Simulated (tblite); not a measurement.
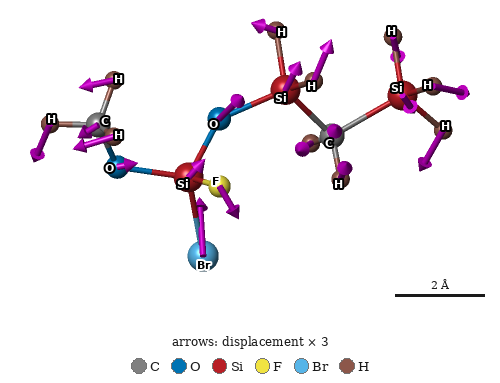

A relaxation of C2H10BrFO2Si3. The starting structure is drawn; purple arrows show the displacements, magnified 3 times. The two geometries are superimposed by the best rigid fit.

Style: ball-and-stick. Shown at a tilt.

Method: GFN2-xTB geometry optimisation, gas phase in tblite 0.8.0. 

What happened in the run?

Answer. The energy falls by 0.402 eV in 120 geometry steps. The largest move after the best rigid fit is that of the Br atom, 0.51 Å. Largest moves by element: Br 0.51 Å, H 0.46 Å, O 0.46 Å, Si 0.31 Å, F 0.30 Å, C 0.22 Å. Near-neighbour distances that change, for instance: O–Si 1.658 → 1.589 Å, C–Si 1.842 → 1.899 Å, Br–Si 2.207 → 2.157 Å, O–Si 1.642 → 1.594 Å. Among the angles between lasting bonds that change: C–O–Si 119.1° → 130.6°, Si–C–Si 106.4° → 113.8°, O–Si–H 107.0° → 99.7°. Among other motions, groups turn about O–Si by about 30°.

Cost: the GFN2-xTB geometry optimisation behind this (19 atoms in its input) needed 1.5 s of wall time on one thread of Arm Neoverse V1, with a peak memory of 0.18 GiB. The host was shared, so the time is rough.
